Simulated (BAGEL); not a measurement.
**BHBr (SMILES [BH]Br) at FCI/STO-3G (density fitting with qzvpp-jkfit)**

What is the energy change on altering one bond length of BHBr at FCI/STO-3G (density fitting with qzvpp-jkfit)? 

The results are computed with BAGEL 1.2.2.

24 further runs of the same task are left out: 24 set aside as unsound or not needed.

### Step 1. The structure to begin with

BHBr: 3 atoms, total charge 0, spin state doublet. As SMILES, `[BH]Br`. Geometry: relaxed at PBE0-D4/def2-TZVP.

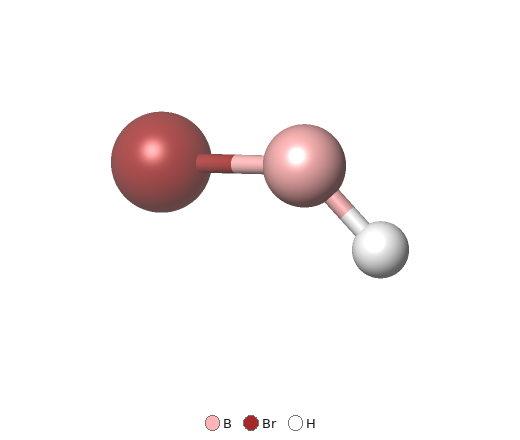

The structure, seen from a chosen angle (boron pink, bromine red, hydrogen white).

### Step 2. A single-point energy at FCI/STO-3G (density fitting with qzvpp-jkfit)

Contents of job.json:

```json
{ "bagel": [

{
  "title": "molecule",
  "basis": "sto-3g",
  "df_basis": "qzvpp-jkfit",
  "angstrom": "true",
  "geometry": [
    { "atom": "B", "xyz": [      -0.094500,      -0.523000,      -0.115700 ] },
    { "atom": "Br", "xyz": [       1.181000,       0.563200,       0.709800 ] },
    { "atom": "H", "xyz": [      -1.097400,      -0.105000,      -0.607300 ] }
  ]
},

{ "title": "hf", "charge": 1 },

{ "title": "fci", "nstate": 1, "ncore": 10, "nspin": 1 }

]}
```

Launch:

```console
$ BAGEL_NUM_THREADS=1 BAGEL job.json > job.out
```

Output:

```text
* using 1 threads per process

  ===============================================================
  ===============================================================

  *** Geometry ***

  { "atom" : "B", "xyz" : [     -0.178579,     -0.988327,     -0.218641 ] },
  { "atom" : "Br", "xyz" : [      2.231767,      1.064294,      1.341328 ] },
  { "atom" : "H", "xyz" : [     -2.073785,     -0.198421,     -1.147631 ] },

  Number of auxiliary basis functions:      359

  Since a DF basis is specified, we compute 2- and 3-index integrals:
    o Being stored without compression. Storage requirement is 0.002 GB

  Number of basis functions:       24
  Number of electrons      :       41

    * METHOD: MOLECULE                             0.11

  *** RHF ***

  === Nuclear Repulsion ===
    58.6237283535

      * DIIS with orbital gradients will be used.

  === RHF iteration (sto-3g) ===
      0      -2569.19259965          0.02063512           0.01
      1      -2569.25882978          0.01707940           0.01
      2      -2569.30907758          0.00184441           0.01
      3      -2569.31022361          0.00037392           0.01
      4      -2569.31027719          0.00016990           0.01
      5      -2569.31029302          0.00002295           0.01
      6      -2569.31029323          0.00000347           0.01
      7      -2569.31029323          0.00000111           0.01
      8      -2569.31029323          0.00000026           0.01
      9      -2569.31029323          0.00000009           0.01
     10      -2569.31029323          0.00000003           0.01
     11      -2569.31029323          0.00000001           0.01
     12      -2569.31029323          0.00000000           0.01
    * SCF iteration converged.

    * Permanent dipole moment:
           (    1.398539,     1.444362,     0.936498) a.u.

    * METHOD: HF                                   0.21

  ---------------------------
        FCI calculation
  ---------------------------

  Performs exactly the same way as Knowles & Handy 1984 CPL

  o alpha-beta strings
      length:          1365
  o size of the space
      determinant space:  364364
      spin-adapted space: 182182

  o single displacement lists (alpha)
      length:         16016
  o single displacement lists (beta)
      length:         50050

     guess   0:   closed 1111111111....       open ..........1...

  === FCI iteration ===

      0  0     -2569.51682155     5.92e-04      1.19
      1  0     -2569.58932212     3.15e-04      1.17
      2  0     -2569.60612014     1.45e-04      1.12
      3  0     -2569.60919211     6.54e-05      1.12
      4  0     -2569.60986122     3.48e-05      1.14
      5  0     -2569.61006940     1.99e-05      1.11
      6  0     -2569.61012582     9.91e-06      1.13
      7  0     -2569.61013825     4.31e-06      1.11
      8  0     -2569.61014032     1.77e-06      1.12
      9  0     -2569.61014068     7.20e-07      1.14
     10  0     -2569.61014074     3.02e-07      1.14
     11  0     -2569.61014076     1.27e-07      1.12
     12  0     -2569.61014076     5.47e-08      1.12
     13  0     -2569.61014076     2.46e-08      1.13
     14  0     -2569.61014076     1.14e-08      1.14
     15  0     -2569.61014076     5.19e-09      1.11
     16  0     -2569.61014076     2.10e-09      1.12
     17  0     -2569.61014076     8.12e-10      1.12
     18  0     -2569.61014076     3.17e-10      1.11
     19  0     -2569.61014076     1.26e-10      1.12
    ** throwing out 1 trial vectors **
     20  0 *   -2569.61014076     4.46e-11      1.04

     * ci vector, state   0, <S^2> = 0.7500
       2222222222a...    -0.9545256557
       222222222a2...     0.1357687751
       222222a2222...    -0.0869070962
       2222222a222...     0.0688423932
       2222222a22a.b.     0.0651539577
       222222.222a..2    -0.0559817452
       2222222b22a.a.    -0.0526588749

    * METHOD: FCI                                 23.96

  ===============================================================
```

It took 25 s on 1 thread of Intel Xeon Platinum 8259CL at 2.50GHz (Skylake/Cascade Lake), shared host; peak memory 0.75 GiB.

### Step 3. The distorted shape

Contents of calc.json:

```json
{ "bagel": [

{
  "title": "molecule",
  "basis": "sto-3g",
  "df_basis": "qzvpp-jkfit",
  "angstrom": true,
  "geometry": [
    { "atom": "B", "xyz": [   -0.477172,   -0.848879,   -0.363364 ] },
    { "atom": "Br", "xyz": [    1.181000,    0.563200,    0.709800 ] },
    { "atom": "H", "xyz": [   -1.480072,   -0.430879,   -0.854964 ] }
  ]
},
{ "title": "hf", "charge": 1 },
{ "title": "fci", "nstate": 1, "charge": 0, "ncore": 10, "nspin": 1 }

]}
```

Launch:

```console
$ BAGEL_NUM_THREADS=1 BAGEL calc.json > calc.out
```

Output:

```text
* using 1 threads per process

  ===============================================================
  ===============================================================

  *** Geometry ***

  { "atom" : "B", "xyz" : [     -0.901724,     -1.604149,     -0.686658 ] },
  { "atom" : "Br", "xyz" : [      2.231767,      1.064294,      1.341328 ] },
  { "atom" : "H", "xyz" : [     -2.796931,     -0.814243,     -1.615648 ] },

  Number of auxiliary basis functions:      359

  Since a DF basis is specified, we compute 2- and 3-index integrals:
    o Being stored without compression. Storage requirement is 0.002 GB

  Number of basis functions:       24
  Number of electrons      :       41

    * METHOD: MOLECULE                             0.10

  *** RHF ***

  === Nuclear Repulsion ===
    46.0704031291

      * DIIS with orbital gradients will be used.

  === RHF iteration (sto-3g) ===
      0      -2568.93953846          0.02517856           0.01
      1      -2567.77092037          0.10532049           0.01
      2      -2569.16630385          0.00778224           0.01
      3      -2569.18966457          0.00256610           0.01
      4      -2569.19398036          0.00123778           0.01
      5      -2569.19526360          0.00047453           0.01
      6      -2569.19545566          0.00019004           0.01
      7      -2569.19551278          0.00011213           0.01
      8      -2569.19552331          0.00004648           0.01
      9      -2569.19552586          0.00001401           0.01
     10      -2569.19552599          0.00000184           0.01
     11      -2569.19552599          0.00000029           0.01
     12      -2569.19552599          0.00000007           0.01
     13      -2569.19552599          0.00000003           0.01
     14      -2569.19552599          0.00000001           0.01
    * SCF iteration converged.

    * Permanent dipole moment:
           (    2.007238,     1.827299,     1.313681) a.u.

    * METHOD: HF                                   0.25

  ---------------------------
        FCI calculation
  ---------------------------

  Performs exactly the same way as Knowles & Handy 1984 CPL

  o alpha-beta strings
      length:          1365
  o size of the space
      determinant space:  364364
      spin-adapted space: 182182

  o single displacement lists (alpha)
      length:         16016
  o single displacement lists (beta)
      length:         50050

     guess   0:   closed 1111111111....       open ..........1...

  === FCI iteration ===

      0  0     -2569.43268751     4.87e-04      1.19
      1  0     -2569.50456338     2.74e-04      1.18
      2  0     -2569.52683368     1.47e-04      1.13
      3  0     -2569.53182036     8.04e-05      1.13
      4  0     -2569.53358594     4.64e-05      1.12
      5  0     -2569.53422624     3.43e-05      1.11
      6  0     -2569.53454214     2.18e-05      1.12
      7  0     -2569.53466790     1.44e-05      1.11
      8  0     -2569.53472217     8.72e-06      1.11
      9  0     -2569.53474391     4.71e-06      1.14
     10  0     -2569.53474873     2.54e-06      1.13
     11  0     -2569.53475004     1.25e-06      1.12
     12  0     -2569.53475037     6.07e-07      1.13
     13  0     -2569.53475045     2.92e-07      1.12
     14  0     -2569.53475046     1.49e-07      1.15
     15  0     -2569.53475047     7.04e-08      1.11
     16  0     -2569.53475047     4.38e-08      1.11
     17  0     -2569.53475047     2.21e-08      1.12
     18  0     -2569.53475047     1.06e-08      1.12
     19  0     -2569.53475047     4.33e-09      1.13
    ** throwing out 1 trial vectors **
     20  0     -2569.53475047     2.49e-09      1.16
    ** throwing out 1 trial vectors **
     21  0     -2569.53475047     1.63e-09      1.13
    ** throwing out 1 trial vectors **
     22  0     -2569.53475047     9.37e-10      1.13
    ** throwing out 1 trial vectors **
     23  0     -2569.53475047     4.26e-10      1.13
    ** throwing out 1 trial vectors **
     24  0     -2569.53475047     2.11e-10      1.12
    ** throwing out 1 trial vectors **
     25  0     -2569.53475047     1.11e-10      1.13
    ** throwing out 1 trial vectors **
     26  0 *   -2569.53475047     5.53e-11      1.05

     * ci vector, state   0, <S^2> = 0.7500
       2222222222a...    -0.8910577476
       2222222a222...     0.2113600430
       2222222222..a.    -0.1910137227
       2222222b22a.a.     0.1203306149
       2222222.22a.2.    -0.0935054053
       2222222a22..2.    -0.0854574593
       2222222a22b.a.     0.0844772428
       2222222.222.a.     0.0796741642
       222222a2222...    -0.0749690110
       222222222ba.a.     0.0696865141
       22222222b2aa..     0.0664521823
       2222222ab22a..    -0.0616453878
       222222222a2...     0.0598102235
       222222.222a..2    -0.0585380527
       222222222ab.a.     0.0508006929

    * METHOD: FCI                                 30.79

  ===============================================================
```

It took 32 s on 1 thread of Intel Xeon Platinum 8259CL at 2.50GHz (Skylake/Cascade Lake), shared host; peak memory 0.75 GiB.

### Step 4. Outcome

Level: FCI/STO-3G (density fitting with qzvpp-jkfit), 10 core orbitals frozen.

| quantity | value |
| --- | --- |
| first shape: total energy | -2569.61014 Eh |
| distorted shape: total energy | -2569.53475 Eh |
| energy change with the B1–Br2 bond stretched from 1.868 to 2.428 Å | 2.051 eV |

What this shows: With the B1–Br2 bond stretched from 1.868 to 2.428 Å the energy rises by 2.05 eV (47 kcal/mol). The first shape isn't relaxed at this level, so the change isn't measured from a minimum. The minimal basis adds a large error of its own.
